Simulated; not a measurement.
# SrLi2SnS4: a trial structure relaxed

Aim: relax SrLi2SnS4 from this start, YBi2ClO4 type (P4/mmm, No. 123), and see where it ends.

Computed with an electronic-structure code (DFT PBE, scalar-relativistic, plane waves, PAW, unless a step's input says otherwise).

1 further run of the same task is left out (it didn't finish).

## (1) The system as given

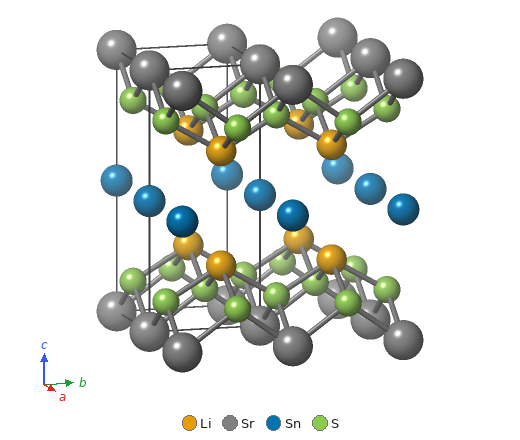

The starting structure, seen slightly off an axis (lithium amber, strontium grey, tin blue, sulfur green). 2×2×1 cells are drawn. Atoms on the faces are drawn again on the opposite ones.

Coordinates:

```cif
data_structure
_symmetry_space_group_name_H-M 'P 1'
_symmetry_Int_Tables_number 1
_cell_length_a 4.1805
_cell_length_b 4.1805
_cell_length_c 9.6494
_cell_angle_alpha 90.000
_cell_angle_beta 90.000
_cell_angle_gamma 90.000
_cell_volume 168.63
loop_
_atom_site_label
_atom_site_type_symbol
_atom_site_fract_x
_atom_site_fract_y
_atom_site_fract_z
_atom_site_occupancy
Li1 Li 0.50000 0.50000 0.71930 1
Li2 Li 0.50000 0.50000 0.28070 1
Sr1 Sr 0.00000 0.00000 0.00000 1
Sn1 Sn 0.00000 0.00000 0.50000 1
S1 S 0.50000 0.00000 0.84600 1
S2 S 0.00000 0.50000 0.84600 1
S3 S 0.50000 0.00000 0.15400 1
S4 S 0.00000 0.50000 0.15400 1
```

## (2) Probe: one point at the start

input.yaml

```yaml
crystal:
  lattice:
    - [4.1804533929, 0.0, 0.0]
    - [0.0, 4.1804533929, 0.0]
    - [0.0, 0.0, 9.6493721965]
  atoms:
    - { symbol: Li, position: [0.5, 0.5, 0.7193] }
    - { symbol: Li, position: [0.5, 0.5, 0.2807] }
    - { symbol: Sr, position: [0.0, 0.0, 0.0] }
    - { symbol: Sn, position: [0.0, 0.0, 0.5] }
    - { symbol: S, position: [0.5, 0.0, 0.846] }
    - { symbol: S, position: [0.0, 0.5, 0.846] }
    - { symbol: S, position: [0.5, 0.0, 0.154] }
    - { symbol: S, position: [0.0, 0.5, 0.154] }
basis:
  ecutwfc: 420
kpoints:
  mp_grid: { grid: [4, 4, 2] }
hamiltonian:
  xc: pbe
scf:
  occupations: { method: gaussian, width: 0.1 }
  lower_state_search: "off"
output:
  forces: true
  stress: true
  eigenvalues: true
```

Launch:

```sh
> dft run input.yaml --threads 1 --pin off --max-ram 2560MiB --backend cpu --events-out ev --progress --plain --runs-dir out
```

What it wrote (excerpt; [...] marks lines left out):

```text
Warning: RAYON_NUM_THREADS=1 ignored (pool sized by the plan → 1); use --threads N
[...]
Pseudopotentials: kind: paw
Pseudopotential: Li, paw, valence charge 3, recommended cutoff 420 eV (normal), Li.paw
Pseudopotential: Sr, paw, valence charge 10, recommended cutoff 420 eV (normal), Sr.paw
Pseudopotential: Sn, paw, valence charge 14, recommended cutoff 420 eV (normal), Sn.paw
Pseudopotential: S, paw, valence charge 6, recommended cutoff 420 eV (normal), S.paw
Functional definition: PBE
[...]
Crystal: 8 atoms, lattice volume = 168.634 Å³
Basis set: ecut = 420 eV, 3265 PW (Γ), exchange–correlation on 60×60×144 points (8 copies of the dense FFT grid, shifted against one another)
[...]
Entropy (-TS):   -0.040823 eV (-5.103 meV/atom)
Fermi energy:    6.127792 eV
[...]
--- Forces (eV/Å), atoms counted from 1 ---
  atom   1  Li     0.00000000     0.00000000    -0.14387429
  atom   2  Li     0.00000000     0.00000000     0.14387429
  atom   3  Sr     0.00000000     0.00000000     0.00000000
  atom   4  Sn    -0.00000000     0.00000000     0.00000000
  atom   5  S     -0.00000000     0.00000000    -3.46101262
  atom   6  S      0.00000000     0.00000000    -3.46101262
  atom   7  S     -0.00000000     0.00000000     3.46101262
  atom   8  S      0.00000000     0.00000000     3.46101262
[...]
--- Stress (GPa, compression-positive) ---
       13.589278       0.000000       0.000000
        0.000000      13.589278       0.000000
        0.000000       0.000000      14.575407
  P = ⅓ Tr σ = 13.9180 GPa (139.180 kbar)
--- Band table (eV; the first three rows and the last of 12) ---
[...]
```

Wall time 4.7 s (1 thread of Arm Neoverse V2, shared host); peak memory 0.41 GiB.

Read-out: pressure 13.9 GPa, largest force 3.46 eV/Å, gap on this mesh none (metal). Stress or forces are large, so a loose relaxation on a coarse mesh comes first.

[end of part 1 of 3]
